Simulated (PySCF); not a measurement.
# Run report: CuNH₄O, geometry relaxation (part 1 of 3)

CuNH₄O, SMILES [NH2][Cu-][OH2+], computed with HF/3-21G, RHF, sfX2C (PySCF 2.14.0).

The atoms were displaced at random from an optimised geometry. Figures and captions count atoms from 1; the log counts them from 0 in places.

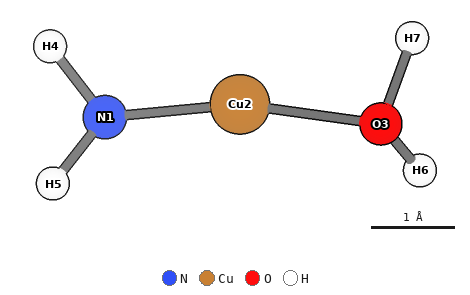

Fig. 1: The starting structure (ball-and-stick view, seen at a tilt; atoms are numbered from 1 in the order of the input). Sticks mark near contacts.

### The input (input.py)
```python
from pyscf import gto, scf
from pyscf.geomopt.geometric_solver import kernel as optimise

molecule = gto.M(
    atom='mol.xyz',
    max_memory=1860,
    verbose=3,
    basis='3-21g',
    charge=0,
)

mf = scf.RHF(molecule)
mf = mf.x2c()
mf.max_cycle = 100
converged, mol_eq = optimise(mf, maxsteps=100)
print('converged:', converged)
print(mol_eq.tostring())

mf.reset(mol_eq)
molecule = mol_eq
mf.kernel()
if not mf.converged:
    mf = mf.newton().run(mf.mo_coeff, mf.mo_occ)
e_final = mf.e_tot
print(f'total energy: {e_final:.8f} hartree')
```

### File mol.xyz
```
7
CuH4NO
N     -1.022055     1.140114    -0.499908
Cu     0.128647     0.021910     0.099917
O      1.026051    -1.406406     0.691428
H     -0.791473     2.203171    -0.573928
H     -2.067501     1.127371    -0.179806
H      0.926339    -2.168638     0.232104
H      2.091041    -1.050358     0.318410
```

Run on 1 thread of Arm Neoverse V1, 24 GiB of memory available, shared host.

Command:
```bash
OMP_NUM_THREADS=1 python input.py
```

### What the program printed
```
#|     Arguments passed to driver run_optimizer():      |#
customengine              <pyscf.geomopt.geometric_solver.PySCFEngine object>
maxiter                   100
----------------------------------------------------------
Custom engine selected.
Bonds will be generated from interatomic distances less than 1.20 times sum of covalent radii
Creating artificial bond to isolated atom: 7-3
21 internal coordinates being used (instead of 21 Cartesians)
Internal coordinate system (atoms numbered from 1):
Distance 1-2
Distance 1-4
Distance 1-5
Distance 2-3
Distance 3-6
Distance 3-7
Angle 2-1-4
Angle 2-1-5
Angle 4-1-5
Angle 2-3-6
Angle 2-3-7
Angle 6-3-7
LinearAngleX 1-2-3
LinearAngleY 1-2-3
Dihedral 4-1-3-6
Dihedral 4-1-3-7
Dihedral 5-1-3-6
Dihedral 5-1-3-7
Translation-X 1-7
Translation-Y 1-7
Translation-Z 1-7
Rotation-A 1-7
Rotation-B 1-7
Rotation-C 1-7
<class 'geometric.internal.Distance'> : 6
<class 'geometric.internal.Angle'> : 6
<class 'geometric.internal.LinearAngle'> : 2
<class 'geometric.internal.Dihedral'> : 4
<class 'geometric.internal.TranslationX'> : 1
<class 'geometric.internal.TranslationY'> : 1
<class 'geometric.internal.TranslationZ'> : 1
<class 'geometric.internal.RotationA'> : 1
<class 'geometric.internal.RotationB'> : 1
<class 'geometric.internal.RotationC'> : 1
> ===== Optimization Info: ====
> Job type: Energy minimization
> Maximum number of optimization cycles: 100
> Initial / maximum trust radius (Angstrom): 0.100 / 0.300
> Convergence Criteria:
> Will converge when all 5 criteria are reached:
>  |Delta-E| < 1.00e-06
>  RMS-Grad  < 3.00e-04
>  Max-Grad  < 4.50e-04
>  RMS-Disp  < 1.20e-03
>  Max-Disp  < 1.80e-03
> === End Optimization Info ===

Geometry optimization cycle 1
Cartesian coordinates (Angstrom)
 Atom        New coordinates             dX        dY        dZ
   N  -1.022055   1.140114  -0.499908    0.000000  0.000000  0.000000
  Cu   0.128647   0.021910   0.099917    0.000000  0.000000 -0.000000
   O   1.026051  -1.406406   0.691428    0.000000  0.000000  0.000000
   H  -0.791473   2.203171  -0.573928    0.000000  0.000000  0.000000
   H  -2.067501   1.127371  -0.179806    0.000000  0.000000  0.000000
   H   0.926339  -2.168638   0.232104    0.000000  0.000000  0.000000
   H   2.091041  -1.050358   0.318410    0.000000  0.000000  0.000000

WARN: Mole.unit (angstrom) is changed to Bohr

converged SCF energy = -1772.8853600922
--------------- sfX2C1eRHF_Scanner gradients ---------------
         x                y                z
0 N     0.0420789454    -0.0662610927    -0.0117636126
1 Cu     0.0100277826     0.0089319938    -0.0069088610
2 O    -0.1169579349    -0.1087208278    -0.0045066736
3 H     0.0116055737     0.0527698573     0.0003865015
4 H    -0.0541361286     0.0026409273     0.0163245709
5 H     0.0210752065     0.0863557160     0.0441579413
6 H     0.0863065553     0.0242834261    -0.0376898666
----------------------------------------------
cycle 1: E = -1772.88536009  dE = -1772.89  norm(grad) = 0.239753
Step    0 : Gradient = 9.062e-02/1.597e-01 (rms/max) Energy = -1772.8853600922
Hessian Eigenvalues: 2.30000e-02 3.72432e-02 4.99915e-02 ... 3.44194e-01 3.47788e-01 7.20261e-01

Geometry optimization cycle 2
Cartesian coordinates (Angstrom)
 Atom        New coordinates             dX        dY        dZ
   N  -1.028950   1.162095  -0.487144   -0.006895  0.021981  0.012764
  Cu   0.127321   0.031270   0.110377   -0.001326  0.009360  0.010460
   O   1.129614  -1.358387   0.651014    0.103563  0.048019 -0.040414
   H  -0.818623   2.154110  -0.599539   -0.027150 -0.049061 -0.025611
   H  -1.995582   1.148135  -0.164573    0.071919  0.020764  0.015233
   H   0.987281  -2.200423   0.207033    0.060942 -0.031785 -0.025071
   H   1.889987  -1.069636   0.371049   -0.201054 -0.019278  0.052639
converged SCF energy = -1772.91159114897
--------------- sfX2C1eRHF_Scanner gradients ---------------
         x                y                z
0 N     0.0026746413    -0.0196479001    -0.0071058534
1 Cu     0.0232998512     0.0007101539    -0.0036332044
2 O     0.1256278710     0.0511930222    -0.0318586444
3 H    -0.0016448990     0.0091410016     0.0048288960
4 H    -0.0060670671     0.0059942631     0.0033457054
5 H     0.0128973344     0.0078893441    -0.0046954370
6 H    -0.1567877318    -0.0552798848     0.0391185378
----------------------------------------------
cycle 2: E = -1772.91159115  dE = -0.0262311  norm(grad) = 0.223676
Step    1 : Displace = 1.029e-01/2.095e-01 (rms/max) Trust = 1.000e-01 (=) Grad = 8.454e-02/1.708e-01 (rms/max) E (change) = -1772.9115911490 (-2.623e-02) Quality = 0.447
Hessian Eigenvalues: 2.29980e-02 3.70991e-02 4.99397e-02 ... 3.46129e-01 4.34635e-01 6.55960e-01

Geometry optimization cycle 3
Cartesian coordinates (Angstrom)
 Atom        New coordinates             dX        dY        dZ
   N  -1.064982   1.200442  -0.460690   -0.036033  0.038347  0.026453
  Cu   0.053086   0.017913   0.125392   -0.074235 -0.013357  0.015015
   O   1.124372  -1.366277   0.598385   -0.005242 -0.007890 -0.052629
   H  -0.840730   2.140527  -0.621205   -0.022107 -0.013582 -0.021666
   H  -2.001750   1.183750  -0.183271   -0.006168  0.035614 -0.018699
   H   0.896019  -2.259993   0.225005   -0.091262 -0.059570  0.017972
   H   2.125035  -1.049197   0.404601    0.235048  0.020438  0.033552
converged SCF energy = -1772.9237293299
--------------- sfX2C1eRHF_Scanner gradients ---------------
         x                y                z
0 N    -0.0260449187     0.0228698379    -0.0053427801
1 Cu     0.0075795350    -0.0000677250     0.0017465726
2 O    -0.0551184812    -0.0091265351     0.0220856634
3 H    -0.0103436369    -0.0251918972     0.0090248453
4 H     0.0314173408     0.0048878209    -0.0071483589
5 H    -0.0135357621    -0.0241317982    -0.0083416459
6 H     0.0660459233     0.0307602966    -0.0120242963
----------------------------------------------
cycle 3: E = -1772.92372933  dE = -0.0121382  norm(grad) = 0.114336
Step    2 : Displace = 1.093e-01/2.384e-01 (rms/max) Trust = 1.000e-01 (=) Grad = 4.321e-02/7.384e-02 (rms/max) E (change) = -1772.9237293299 (-1.214e-02) Quality = 0.304
Hessian Eigenvalues: 2.29788e-02 3.62690e-02 4.98918e-02 ... 3.46112e-01 5.95230e-01 6.54412e-01

Geometry optimization cycle 4
Cartesian coordinates (Angstrom)
 Atom        New coordinates             dX        dY        dZ
   N  -1.068339   1.207543  -0.435347   -0.003357  0.007100  0.025343
  Cu   0.044996   0.021201   0.126551   -0.008090  0.003288  0.001159
   O   1.142767  -1.350054   0.580800    0.018395  0.016223 -0.017585
   H  -0.822167   2.172659  -0.652644    0.018563  0.032131 -0.031439
   H  -2.057907   1.172130  -0.179678   -0.056157 -0.011619  0.003593
   H   0.936301  -2.227864   0.221482    0.040282  0.032129 -0.003524
   H   2.115398  -1.128450   0.427052   -0.009637 -0.079252  0.022451
converged SCF energy = -1772.93390529764
--------------- sfX2C1eRHF_Scanner gradients ---------------
         x                y                z
0 N     0.0058388560    -0.0080410539    -0.0056452313
1 Cu     0.0033995570     0.0012015789    -0.0000165762
2 O    -0.0362111334    -0.0077044254     0.0127968855
3 H     0.0047694039     0.0111887077    -0.0008281026
4 H    -0.0123907961    -0.0026045286     0.0049235754
5 H    -0.0004774981    -0.0040056877    -0.0028790440
6 H     0.0350716107     0.0099654089    -0.0083515068
----------------------------------------------
cycle 4: E = -1772.9339053  dE = -0.010176  norm(grad) = 0.0586072
Step    3 : Displace = 4.909e-02/8.290e-02 (rms/max) Trust = 1.000e-01 (=) Grad = 2.215e-02/3.917e-02 (rms/max) E (change) = -1772.9339052976 (-1.018e-02) Quality = 1.187
Hessian Eigenvalues: 2.28812e-02 3.41291e-02 4.99258e-02 ... 3.61084e-01 4.88746e-01 6.49912e-01

Geometry optimization cycle 5
Cartesian coordinates (Angstrom)
 Atom        New coordinates             dX        dY        dZ
   N  -1.076878   1.219230  -0.405182   -0.008538  0.011688  0.030165
  Cu   0.029867   0.022482   0.129436   -0.015129  0.001282  0.002885
   O   1.177736  -1.326537   0.534501    0.034969  0.023517 -0.046299
   H  -0.837042   2.156196  -0.675442   -0.014876 -0.016463 -0.022798
   H  -2.058075   1.190454  -0.184139   -0.000168  0.018323 -0.004461
   H   0.953725  -2.209184   0.222189    0.017424  0.018680  0.000707
   H   2.101716  -1.185477   0.466854   -0.013682 -0.057027  0.039801
converged SCF energy = -1772.9362858009
--------------- sfX2C1eRHF_Scanner gradients ---------------
         x                y                z
0 N     0.0001994385     0.0014945156    -0.0038629209
1 Cu    -0.0018113990     0.0015009157    -0.0001698570
2 O     0.0287459985     0.0036924412     0.0036422518
3 H    -0.0000759798    -0.0004085212     0.0016667805
4 H     0.0005509234    -0.0009370035     0.0010325027
5 H     0.0038455780     0.0021565689    -0.0009545724
6 H    -0.0314545596    -0.0074989168    -0.0013541847
----------------------------------------------
cycle 5: E = -1772.9362858  dE = -0.0023805  norm(grad) = 0.0441474
Step    4 : Displace = 4.196e-02/7.107e-02 (rms/max) Trust = 1.414e-01 (+) Grad = 1.669e-02/3.236e-02 (rms/max) E (change) = -1772.9362858009 (-2.381e-03) Quality = 0.635
Hessian Eigenvalues: 2.25082e-02 3.16370e-02 4.80847e-02 ... 4.70744e-01 6.01837e-01 6.56414e-01

Geometry optimization cycle 6
Cartesian coordinates (Angstrom)
 Atom        New coordinates             dX        dY        dZ
   N  -1.077875   1.219182  -0.397757   -0.000997 -0.000048  0.007424
  Cu   0.031008   0.020428   0.128746    0.001141 -0.002055 -0.000690
   O   1.173696  -1.329399   0.526815   -0.004040 -0.002862 -0.007687
   H  -0.836909   2.153299  -0.681674    0.000133 -0.002896 -0.006232
   H  -2.061539   1.193736  -0.183250   -0.003464  0.003282  0.000889
   H   0.940118  -2.214853   0.221201   -0.013606 -0.005669 -0.000988
   H   2.122548  -1.175229   0.474137    0.020833  0.010248  0.007283
converged SCF energy = -1772.93733897406
--------------- sfX2C1eRHF_Scanner gradients ---------------
         x                y                z
0 N     0.0008393516     0.0000762511    -0.0032594946
1 Cu    -0.0008835682     0.0006890356     0.0002128727
2 O     0.0025180982    -0.0003059782     0.0043391678
3 H     0.0001720274     0.0007649284     0.0012067165
4 H    -0.0005373445    -0.0007361810     0.0009457656
5 H    -0.0002372445    -0.0005820641    -0.0013359595
6 H    -0.0018713198     0.0000940081    -0.0021090684
----------------------------------------------
cycle 6: E = -1772.93733897  dE = -0.00105317  norm(grad) = 0.00719951
Step    5 : Displace = 1.206e-02/2.449e-02 (rms/max) Trust = 1.414e-01 (=) Grad = 2.721e-03/5.026e-03 (rms/max) E (change) = -1772.9373389741 (-1.053e-03) Quality = 1.102
Hessian Eigenvalues: 2.11396e-02 2.92878e-02 4.62730e-02 ... 4.70423e-01 6.28081e-01 6.48029e-01

Geometry optimization cycle 7
Cartesian coordinates (Angstrom)
 Atom        New coordinates             dX        dY        dZ
   N  -1.082438   1.224501  -0.379980   -0.004564  0.005319  0.017777
  Cu   0.029981   0.021095   0.125607   -0.001027  0.000667 -0.003139
   O   1.179424  -1.324453   0.503047    0.005728  0.004946 -0.023768
   H  -0.841749   2.147308  -0.697908   -0.004840 -0.005992 -0.016234
   H  -2.068421   1.202476  -0.180634   -0.006882  0.008740  0.002617
   H   0.939432  -2.214874   0.219932   -0.000686 -0.000021 -0.001268
   H   2.134820  -1.188889   0.498152    0.012272 -0.013660  0.024015
converged SCF energy = -1772.93774006898
--------------- sfX2C1eRHF_Scanner gradients ---------------
         x                y                z
0 N     0.0010080634    -0.0001784676    -0.0022468549
1 Cu    -0.0010813328     0.0000653297     0.0005192025
2 O    -0.0003651396    -0.0001881899     0.0031683765
3 H    -0.0000809667     0.0006005087     0.0009835361
4 H    -0.0002821477    -0.0004020452     0.0003147148
5 H    -0.0007342790    -0.0003797917    -0.0009617576
6 H     0.0015358025     0.0004826560    -0.0017772174
----------------------------------------------
cycle 7: E = -1772.93774007  dE = -0.000401095  norm(grad) = 0.00517496
Step    6 : Displace = 1.838e-02/3.099e-02 (rms/max) Trust = 2.000e-01 (+) Grad = 1.956e-03/3.195e-03 (rms/max) E (change) = -1772.9377400690 (-4.011e-04) Quality = 1.688
Hessian Eigenvalues: 6.84002e-03 2.72298e-02 4.36493e-02 ... 4.71441e-01 6.46003e-01 7.01575e-01

Geometry optimization cycle 8
Cartesian coordinates (Angstrom)
 Atom        New coordinates             dX        dY        dZ
   N  -1.092203   1.241709  -0.333023   -0.009765  0.017208  0.046958
  Cu   0.032873   0.026780   0.109073    0.002892  0.005685 -0.016534
   O   1.196591  -1.310547   0.434319    0.017166  0.013906 -0.068727
   H  -0.858309   2.127420  -0.745617   -0.016561 -0.019887 -0.047709
   H  -2.082124   1.223483  -0.164105   -0.013703  0.021007  0.016528
   H   0.947112  -2.213526   0.214373    0.007680  0.001348 -0.005559
   H   2.147110  -1.228154   0.573196    0.012290 -0.039266  0.075043
converged SCF energy = -1772.93837091302
--------------- sfX2C1eRHF_Scanner gradients ---------------
         x                y                z
0 N     0.0010677453    -0.0007031200     0.0001803290
1 Cu    -0.0008771714    -0.0009363098     0.0008429694
2 O    -0.0029040215     0.0021954091     0.0006482795
3 H    -0.0006609008    -0.0000033093     0.0005877731
4 H     0.0002346758     0.0004225592    -0.0012462943
5 H     0.0007379112     0.0008306806     0.0002048018
6 H     0.0024017614    -0.0018059098    -0.0012178586
----------------------------------------------
cycle 8: E = -1772.93837091  dE = -0.000630844  norm(grad) = 0.00566178
Step    7 : Displace = 5.261e-02/8.715e-02 (rms/max) Trust = 2.828e-01 (+) Grad = 2.140e-03/3.698e-03 (rms/max) E (change) = -1772.9383709130 (-6.308e-04) Quality = 1.247
Hessian Eigenvalues: 4.30805e-03 2.88432e-02 4.32091e-02 ... 4.72213e-01 6.49637e-01 6.98724e-01

Geometry optimization cycle 9
Cartesian coordinates (Angstrom)
 Atom        New coordinates             dX        dY        dZ
   N  -1.093406   1.250436  -0.313032   -0.001203  0.008727  0.019991
  Cu   0.039200   0.029528   0.093106    0.006327  0.002748 -0.015968
   O   1.205999  -1.307936   0.397298    0.009408  0.002611 -0.037021
   H  -0.866729   2.114721  -0.773954   -0.008420 -0.012700 -0.028337
   H  -2.083315   1.231463  -0.143273   -0.001191  0.007980  0.020833
   H   0.950241  -2.215796   0.207489    0.003129 -0.002270 -0.006884
   H   2.139060  -1.235251   0.620582   -0.008050 -0.007097  0.047386
converged SCF energy = -1772.93861542019
--------------- sfX2C1eRHF_Scanner gradients ---------------
         x                y                z
0 N     0.0006866895    -0.0009024521     0.0012202334
1 Cu    -0.0002895733    -0.0008266862     0.0007042891
2 O    -0.0008846051     0.0021232137     0.0001740258
3 H    -0.0002455797     0.0002809019     0.0001060632
4 H    -0.0002621766     0.0003306474    -0.0015728203
5 H     0.0002188649     0.0006030159     0.0004834193
6 H     0.0007763803    -0.0016086405    -0.0011152105
----------------------------------------------
cycle 9: E = -1772.93861542  dE = -0.000244507  norm(grad) = 0.0041522
Step    8 : Displace = 2.976e-02/4.900e-02 (rms/max) Trust = 3.000e-01 (+) Grad = 1.569e-03/2.307e-03 (rms/max) E (change) = -1772.9386154202 (-2.445e-04) Quality = 1.544
Hessian Eigenvalues: 2.43786e-03 3.04313e-02 4.12547e-02 ... 4.74205e-01 6.47257e-01 7.02722e-01

Geometry optimization cycle 10
Cartesian coordinates (Angstrom)
 Atom        New coordinates             dX        dY        dZ
   N  -1.090551   1.262145  -0.294002    0.002855  0.011709  0.019029
  Cu   0.050896   0.032052   0.059452    0.011696  0.002524 -0.033654
   O   1.219298  -1.307854   0.343581    0.013300  0.000083 -0.053717
   H  -0.883466   2.093911  -0.820236   -0.016736 -0.020810 -0.046282
   H  -2.074699   1.244985  -0.093499    0.008616  0.013522  0.049773
   H   0.962183  -2.222242   0.189670    0.011942 -0.006446 -0.017820
   H   2.107388  -1.235834   0.703252   -0.031672 -0.000582  0.082670
converged SCF energy = -1772.93895741802
--------------- sfX2C1eRHF_Scanner gradients ---------------
         x                y                z
0 N    -0.0005776076    -0.0002329595     0.0020622230
1 Cu     0.0007353797    -0.0002307898     0.0003395653
2 O     0.0006464229     0.0014516572    -0.0002127498
3 H     0.0004626077     0.0002012346    -0.0003275498
4 H    -0.0005670699    -0.0001186877    -0.0016306525
5 H    -0.0000937688     0.0001420097     0.0008980142
6 H    -0.0006059641    -0.0012124645    -0.0011288504
```

Timing: the PySCF run behind this (7 atoms in its input) took 34 s on one thread of Arm Neoverse V1. The machine was shared with other jobs.
